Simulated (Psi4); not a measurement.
# UPBE0/def2-SVPD run of BNH3O2 (SMILES NB([O])O)

What is the vertical doublet–quartet gap of BNH3O2 at UPBE0/def2-SVPD? 

Program for the calculation: Psi4 1.11.

3 further runs of the same task are left out: 3 set aside as unsound or not needed.

## 1. Starting point

BNH3O2: 7 atoms, total charge 0, spin state doublet. As SMILES, `NB([O])O`. The coordinates come from a GFN2-xTB relaxation. This is one conformer, not always the lowest.

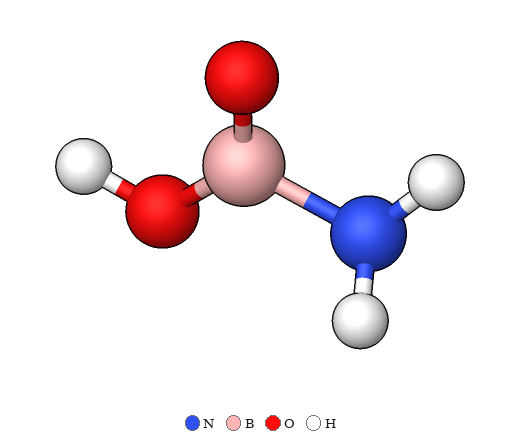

Viewed from a chosen angle; nitrogen blue, boron pink, oxygen red, hydrogen white.

## 2. Energy and gradient at UPBE0/def2-SVPD

calc.in

```
memory 1600 MB

molecule {
  0 2
  N     -0.801780     0.766820     0.099020
  B      0.172390    -0.379600     0.041570
  O      0.293310    -0.814520     1.247550
  O      0.744180    -0.638140    -1.152780
  H     -0.367810     1.675200     0.000740
  H     -1.411270     0.750420     0.904460
  H      1.370990    -1.360190    -1.140560
  symmetry c1
  no_reorient
  no_com
}

set {
  reference uks
  puream true
  e_convergence 1e-09
  d_convergence 1e-08
  scf_type pk
  dft_radial_points 99
  dft_spherical_points 590
  maxiter 200
}

e, wfn = gradient('pbe0/def2-SVPD', return_wfn=True)
oeprop(wfn, 'LOWDIN_CHARGES', 'MULLIKEN_CHARGES', 'MAYER_INDICES', title='PBE0')
```

Run with:

```sh
$ psi4 -i calc.in -o calc.out -n 1
```

calc.out:

```text
[...]
  Running in c1 symmetry.
[...]
  Nuclear repulsion =  108.642661090170847
[...]
  Multiplicity = 2
[...]
  Nalpha       = 16
  Nbeta        = 15
[...]
    Number of basis functions: 110
[...]
   @UKS iter   1:  -231.15866950138980   -3.86543e-01   8.19378e-03 DIIS/ADIIS
[...]
   @UKS iter  17:  -231.50665799236333   -2.58638e-12   7.04003e-09 DIIS
[...]
   @S^2 Observed:                7.594138368E-01
[...]
  @UKS Final Energy:  -231.50665799236333
   => Energetics <=
    Nuclear Repulsion Energy =            108.6426610901708472
    One-Electron Energy =                -531.7954658189948987
    Two-Electron Energy =                 213.6640703563543013
    DFT Exchange-Correlation Energy =     -22.0179236198936010
    Empirical Dispersion Energy =           0.0000000000000000
    VV10 Nonlocal Energy =                  0.0000000000000000
    Total Energy =                       -231.5066579923633299
[...]
 Multipole Moments:
 ------------------------------------------------------------------------------------
     Multipole            Electronic (a.u.)      Nuclear  (a.u.)        Total (a.u.)
 ------------------------------------------------------------------------------------
 L = 1.  Multiply by 2.5417464519 to convert [e a0] to [Debye]
 Dipole X            :         -5.9126349            5.9362345            0.0235995
 Dipole Y            :         13.7960429          -13.3908072            0.4052357
 Dipole Z            :         -2.8715100            2.6905732           -0.1809368
 Magnitude           :                                                    0.4444221
[...]
  -Total Gradient:
     Atom            X                  Y                   Z
    ------   -----------------  -----------------  -----------------
       1       -0.010735434718     0.010757144881     0.001616510803
       2        0.022517761805    -0.028791058223     0.020369147608
       3       -0.008665743722     0.016974513057    -0.027276492774
       4       -0.003673848842     0.004784332692     0.006293575683
       5        0.000044335065    -0.005807510143     0.001315941807
       6        0.004721723269    -0.000728340619    -0.002567351858
       7       -0.004214793822     0.002819680829     0.000243797020
[...]
  Mulliken Charges: (a.u.)
   Center  Symbol    Alpha    Beta     Spin     Total
       1     N     3.64443  3.23726  0.40717  0.11830
       2     B     2.16823  2.24417 -0.07594  0.58760
       3     O     4.55055  3.85675  0.69380 -0.40730
       4     O     4.25591  4.25105  0.00487 -0.50696
       5     H     0.47667  0.49410 -0.01743  0.02922
       6     H     0.46812  0.48216 -0.01405  0.04972
       7     H     0.43608  0.43450  0.00158  0.12942
   Total alpha = 16.00000, Total beta = 15.00000, Total charge = -0.00000
  Lowdin Charges: (a.u.)
[...]
```

It took 51 s on 1 thread of Intel Xeon Platinum 8488C (Sapphire Rapids), shared host; peak memory 0.54 GiB.

## 3. The quartet at the same level

bh3no2.json

```json
{
  "schema_name": "qcschema_input",
  "schema_version": 1,
  "molecule": {
    "schema_name": "qcschema_molecule",
    "schema_version": 2,
    "symbols": ["N", "B", "O", "O", "H", "H", "H"],
    "geometry": [-1.51514461, 1.44907979, 0.18712068, 0.32576989, -0.71734004, 0.07855592, 0.55427557, -1.53921972, 2.35752783, 1.40629639, -1.20590983, -2.17843848, -0.69506017, 3.1656692, 0.0013984, -2.66691379, 1.41808828, 1.70918169, 2.59079562, -2.57038658, -2.15534603],
    "molecular_charge": 0,
    "molecular_multiplicity": 4,
    "fix_symmetry": "c1",
    "fix_com": true,
    "fix_orientation": true
  },
  "driver": "gradient",
  "model": {
    "method": "pbe0",
    "basis": "def2-SVPD"
  },
  "keywords": {
    "reference": "uks",
    "puream": true,
    "e_convergence": 1e-09,
    "d_convergence": 1e-08,
    "scf_type": "pk",
    "dft_radial_points": 99,
    "dft_spherical_points": 590,
    "maxiter": 200,
    "scf_properties": ["MAYER_INDICES", "DIPOLE", "QUADRUPOLE"]
  }
}
```

Run with:

```sh
$ psi4 --qcschema bh3no2.json -n 1 --memory 1600MB
```

stdout:

```text
[...]
  Running in c1 symmetry.
[...]
  Nuclear repulsion =  108.642661128990810
[...]
  Multiplicity = 4
[...]
  Nalpha       = 17
  Nbeta        = 14
[...]
    Number of basis functions: 110
[...]
   @UKS iter   1:  -230.94979253333261   -1.77666e-01   6.96244e-03 DIIS/ADIIS
[...]
   @UKS iter  21:  -231.25930024070146   -1.81899e-11   9.64076e-09 DIIS
[...]
   @S^2 Observed:                3.758426276E+00
[...]
  @UKS Final Energy:  -231.25930024070146
   => Energetics <=
    Nuclear Repulsion Energy =            108.6426611289908095
    One-Electron Energy =                -528.9695465213601437
    Two-Electron Energy =                 210.9717445043826558
    DFT Exchange-Correlation Energy =     -21.9041593527147960
    Empirical Dispersion Energy =           0.0000000000000000
    VV10 Nonlocal Energy =                  0.0000000000000000
    Total Energy =                       -231.2593002407014637
[...]
 Multipole Moments:
 ------------------------------------------------------------------------------------
     Multipole            Electronic (a.u.)      Nuclear  (a.u.)        Total (a.u.)
 ------------------------------------------------------------------------------------
 L = 1.  Multiply by 2.5417464519 to convert [e a0] to [Debye]
 Dipole X            :         -5.9671615            5.9362345           -0.0309270
 Dipole Y            :         13.2719685          -13.3908072           -0.1188387
 Dipole Z            :         -2.8285625            2.6905732           -0.1379892
 Magnitude           :                                                    0.1847164
 L = 2.  Multiply by 1.3450342976 to convert [e a0^2] to [Debye ang]
 Quadrupole XX       :        -69.9150749           49.1871597          -20.7279151
 Quadrupole XY       :         46.1361755          -49.5711412           -3.4349657
[...]
  -Total Gradient:
     Atom            X                  Y                   Z
    ------   -----------------  -----------------  -----------------
       1       -0.015155104082     0.025288970163    -0.008733110049
       2        0.026790432818    -0.014030281861     0.081464822603
       3       -0.022032387453     0.032313976364    -0.062078350006
       4        0.003111612961    -0.009444871958    -0.015336020225
       5       -0.013092018921    -0.045457432579     0.019537678733
       6        0.032349237655    -0.000285143209    -0.017101931907
       7       -0.011978138175     0.011623948638     0.002241573761
[...]
```

The result, in JSON:

```text
{
 "driver": "gradient",
 "model": {
  "method": "pbe0",
  "basis": "def2-SVPD"
 },
 "success": true,
 "return_result": [-0.015155104082439363, 0.025288970162517577, -0.008733110048647713, 0.026790432817870625, -0.014030281860842181, 0.08146482260328317, -0.022032387453027595, 0.032313976364086325, -0.062078350006205096, 0.0031116129613295573, -0.009444871957864615, -0.015336020225429126, -0.01309201892135689, -0.045457432578857815, 0.019537678733182354, 0.032349237654750757, -0.0002851432085044861, -0.01710193190721912, -0.011978138175202296, 0.011623948638178283, 0.002241573760614554],
 "properties": {
  "calcinfo_nbasis": 110,
  "calcinfo_nmo": 110,
  "calcinfo_nalpha": 17,
  "calcinfo_nbeta": 14,
  "calcinfo_natom": 7,
  "nuclear_repulsion_energy": 108.64266112899081,
  "return_energy": -231.25930024070146,
  "return_gradient": [-0.015155104082439363, 0.025288970162517577, -0.008733110048647713, 0.026790432817870625, -0.014030281860842181, 0.08146482260328317, -0.022032387453027595, 0.032313976364086325, -0.062078350006205096, 0.0031116129613295573, -0.009444871957864615, -0.015336020225429126, -0.01309201892135689, -0.045457432578857815, 0.019537678733182354, 0.032349237654750757, -0.0002851432085044861, -0.01710193190721912, -0.011978138175202296, 0.011623948638178283, 0.002241573760614554],
  "scf_one_electron_energy": -528.9695465213601,
  "scf_two_electron_energy": 210.97174450438266,
  "scf_xc_energy": -21.904159352714796,
  "scf_dipole_moment": [-0.030926957843520952, -0.11883871176753047, -0.13798923931539342],
  "scf_total_energy": -231.25930024070146,
  "scf_total_gradient": [-0.015155104082439363, 0.025288970162517577, -0.008733110048647713, 0.026790432817870625, -0.014030281860842181, 0.08146482260328317, -0.022032387453027595, 0.032313976364086325, -0.062078350006205096, 0.0031116129613295573, -0.009444871957864615, -0.015336020225429126, -0.01309201892135689, -0.045457432578857815, 0.019537678733182354, 0.032349237654750757, -0.0002851432085044861, -0.01710193190721912, -0.011978138175202296, 0.011623948638178283, 0.002241573760614554],
  "scf_iterations": 21
 }
}
```

Run time: 60 s. Hardware: 1 thread of Intel Xeon Platinum 8488C (Sapphire Rapids), shared host; peak memory 0.54 GiB.

## 4. Summary of results

Level: UPBE0/def2-SVPD.

```
                                        quantity          value
                           doublet: total energy  -231.50666 Eh
                          doublet: dipole moment         1.13 D
     doublet: HOMO energy (highest over α and β)       -8.28 eV
      doublet: LUMO energy (lowest over α and β)       -4.13 eV
                                   doublet: ⟨S²⟩          0.759
               doublet: largest force on an atom     2.152 eV/Å
                           quartet: total energy  -231.25930 Eh
                          quartet: dipole moment         0.47 D
     quartet: HOMO energy (highest over α and β)       -2.43 eV
                                   quartet: ⟨S²⟩          3.758
               quartet: largest force on an atom     4.468 eV/Å
vertical energy of the quartet above the doublet       6.731 eV
```

What this shows: At this shape the quartet lies 6.73 eV (649 kJ/mol) above the doublet. The largest force (doublet) is 2.15 eV/Å: the shape isn't a stationary point for this species at this level. Mulliken charges (doublet) run from -0.51 on O4 to +0.59 on B2; in a basis this large or diffuse they mean little.
